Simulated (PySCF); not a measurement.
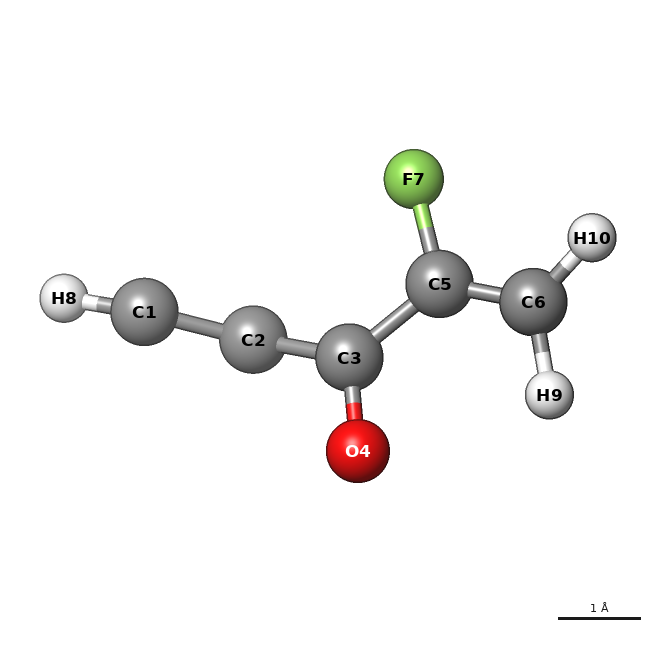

The atoms are numbered. Geometry: a distorted geometry made from a computed GFN2-xTB structure, not a minimum.

Give the bond lengths.

| bond | length (Å) |
| --- | --- |
| C1–C2 | 1.382 |
| C1–H8 | 1.077 |
| C2–C3 | 1.418 |
| C3–O4 | 1.210 |
| C3–C5 | 1.427 |
| C5–C6 | 1.230 |
| C5–F7 | 1.366 |
| C6–H9 | 1.156 |
| C6–H10 | 1.087 |

Time and hardware: the PBE0/pcSseg-1 NMR shielding run behind this (10 atoms in its input) needed 21 s of wall time on one thread of Intel Xeon Platinum 8259CL, with a peak memory of 0.64 GiB. The host was shared with other jobs.
